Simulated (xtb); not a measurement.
# GFN2-xTB run of [AlBr2F2]− (SMILES [F][Al-]([F])([Br])[Br])

What is the vertical singlet–triplet gap of [AlBr2F2]− at GFN2-xTB? 

The calculation is run with xtb 6.7.1.

2 further runs of the same task are left out: 2 set aside as unsound or not needed.

### Step 1. The structure to begin with

[AlBr2F2]− has 5 atoms, charge -1, and is taken as a singlet. SMILES: `[F][Al-]([F])([Br])[Br]`. Geometry: a GFN2-xTB relaxation, a rough one for these elements and not checked as a minimum.

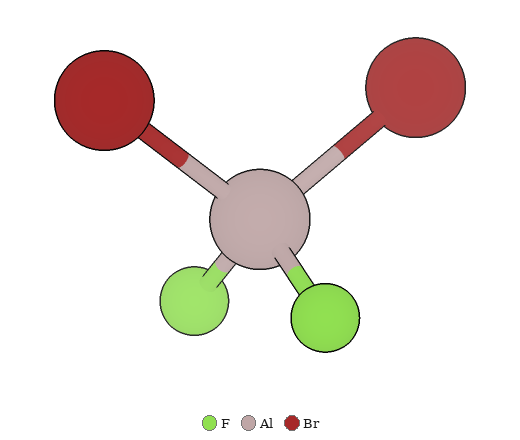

Viewed from a chosen angle; fluorine green, aluminium light grey, bromine red.

### Step 2. Energy and forces at GFN2-xTB

in.coord

```
$coord angs
     0.0964900    -0.1657700     1.7553000  F
     0.0917800    -0.0850200     0.0802600  Al
     1.2616600    -1.0944100    -0.5717100  F
    -1.9797300    -0.7406000    -0.6962200  Br
     0.5298000     2.0858000    -0.5676300  Br
$end
```

Launch:

```bash
$ xtb in.coord --gfn2 --grad --chrg -1 > out.txt
```

Log, shortened:

```text
* xtb version 6.7.1
[...]
          :  # basis functions                  38          :
[...]
          :  # electrons                        32          :
[...]
          :  Hamiltonian                  GFN2-xTB          :
[...]
          :  net charge                         -1          :
          :  unpaired electrons                  0          :
[...]
   *** convergence criteria satisfied after 15 iterations ***
[...]
         ::                     SUMMARY                     ::
         :::::::::::::::::::::::::::::::::::::::::::::::::::::
         :: total energy             -19.305066003361 Eh    ::
         :: gradient norm              0.000074079512 Eh/a0 ::
         :: HOMO-LUMO gap              8.889076439346 eV    ::
         ::.................................................::
         :: SCC energy               -19.342797828907 Eh    ::
         :: -> isotropic ES            0.189358932942 Eh    ::
         :: -> anisotropic ES         -0.016084054105 Eh    ::
         :: -> anisotropic XC         -0.030023072510 Eh    ::
         :: -> dispersion             -0.004129112535 Eh    ::
         :: repulsion energy           0.037731825546 Eh    ::
         :: add. restraining           0.000000000000 Eh    ::
         :: total charge              -1.000000000000 e     ::
         :::::::::::::::::::::::::::::::::::::::::::::::::::::
[...]
        16        2.0000           -0.2611935              -7.1074 (HOMO)
        17                          0.0654741               1.7816 (LUMO)
[...]
     #   Z          covCN         q      C6AA      α(0)
     1   9 F        0.672    -0.367    13.136     4.279
     2  13 Al       2.925     0.490    90.762    19.415
     3   9 F        0.672    -0.367    13.137     4.279
     4  35 Br       0.795    -0.378   195.352    22.534
     5  35 Br       0.795    -0.378   195.351    22.534
[...]
     #   Z sym  total        # sym  WBO       # sym  WBO       # sym  WBO
 ---------------------------------------------------------------------------
     1   9 F    1.122 --     2 Al   1.049
     2  13 Al   4.010 --     1 F    1.049     3 F    1.049     5 Br   0.956
                             4 Br   0.956
     3   9 F    1.122 --     2 Al   1.049
     4  35 Br   1.054 --     2 Al   0.956
     5  35 Br   1.054 --     2 Al   0.956
 ---------------------------------------------------------------------------
[...]
molecular dipole:
                 x           y           z       tot (Debye)
 q only:        0.177      -0.163       0.154
   full:        1.000      -0.927       0.873       4.116
molecular quadrupole (traceless):
[...]
          | TOTAL ENERGY              -19.305066003361 Eh   |
          | GRADIENT NORM               0.000074079512 Eh/α |
          | HOMO-LUMO GAP               8.889076439346 eV   |
           -------------------------------------------------
[...]
```

Standard error:

```text
normal termination of xtb
```

It took 0.076 s on 1 thread of Intel Xeon Platinum 8259CL at 2.50GHz (Skylake/Cascade Lake), shared host.

### Step 3. The triplet at the same level

detailed.inp

```
$chrg -1
$spin 2
$end
```

coord

```
$coord
      0.182339673765     -0.313259899679      3.317036266556  f
      0.173439063718     -0.160664515116      0.151669418762  al
      2.384191862395     -2.068135168052     -1.080375322710  f
     -3.741147500705     -1.399531167898     -1.315665122487  br
      1.001176900827      3.941590750744     -1.072665240121  br
$end
```

Launch:

```bash
$ xtb coord --input detailed.inp --json --grad --gfn 2 > run.log 2> xtb.err
```

Log, shortened:

```text
* xtb version 6.7.1
[...]
          :  # basis functions                  38          :
[...]
          :  # electrons                        32          :
[...]
          :  Hamiltonian                  GFN2-xTB          :
[...]
          :  net charge                         -1          :
          :  unpaired electrons                  2          :
[...]
   *** convergence criteria satisfied after 30 iterations ***
[...]
         ::                     SUMMARY                     ::
         :::::::::::::::::::::::::::::::::::::::::::::::::::::
         :: total energy             -18.969911878795 Eh    ::
         :: gradient norm              0.132840244043 Eh/a0 ::
         :: HOMO-LUMO gap              0.331102468648 eV    ::
         ::.................................................::
         :: SCC energy               -19.007643704340 Eh    ::
         :: -> isotropic ES            0.180165554348 Eh    ::
         :: -> anisotropic ES         -0.016544804546 Eh    ::
         :: -> anisotropic XC         -0.035037633594 Eh    ::
         :: -> dispersion             -0.004136310072 Eh    ::
         :: repulsion energy           0.037731825544 Eh    ::
         :: add. restraining           0.000000000000 Eh    ::
         :: total charge              -1.000000000360 e     ::
         :::::::::::::::::::::::::::::::::::::::::::::::::::::
[...]
        17        0.9983            0.0725446               1.9740 (HOMO)
        18        0.0017            0.0847124               2.3051 (LUMO)
[...]
     #   Z          covCN         q      C6AA      α(0)
     1   9 f        0.672    -0.374    13.224     4.293
     2  13 al       2.925     0.382    93.094    19.663
     3   9 f        0.672    -0.374    13.218     4.292
     4  35 br       0.795    -0.317   193.572    22.431
     5  35 br       0.795    -0.317   193.573    22.431
[...]
molecular dipole:
                 x           y           z       tot (Debye)
 q only:       -0.026       0.024      -0.024
   full:        0.921      -0.854       0.801       3.786
molecular quadrupole (traceless):
[...]
          | TOTAL ENERGY              -18.969911878795 Eh   |
          | GRADIENT NORM               0.132840244043 Eh/α |
          | HOMO-LUMO GAP               0.331102468648 eV   |
           -------------------------------------------------
[...]
```

Standard error:

```text
normal termination of xtb
```

Run time: 0.063 s. Hardware: 1 thread of Intel Xeon Platinum 8259CL at 2.50GHz (Skylake/Cascade Lake), shared host.

### Step 4. Outcome

Level: GFN2-xTB.

```
                                        quantity          value
                           singlet: total energy   -19.30507 Eh
                            singlet: HOMO energy       -7.11 eV
                            singlet: LUMO energy        1.78 eV
                          singlet: HOMO–LUMO gap        8.89 eV
                      singlet: dispersion energy  -10.84 kJ/mol
               singlet: largest force on an atom     0.003 eV/Å
         singlet: mean polarisability (D4 model)     73.0 bohr³
                           triplet: total energy   -18.96991 Eh
            triplet: HOMO energy (partly filled)        1.97 eV
                            triplet: LUMO energy        2.31 eV
                      triplet: dispersion energy  -10.86 kJ/mol
               triplet: largest force on an atom     4.662 eV/Å
         triplet: mean polarisability (D4 model)     73.1 bohr³
vertical energy of the triplet above the singlet       9.120 eV
```

In words: The method runs without spin polarisation, so open shells lack the exchange term that lowers high spin: such gaps come out too high and can have the wrong sign. At this shape the triplet lies 9.12 eV (880 kJ/mol) above the singlet. For an anion a state so high probably lies above electron detachment. The HOMO (triplet) lies at positive energy, 1.97 eV: the electron is unbound at this level or held by a compact basis; values depend on the basis.
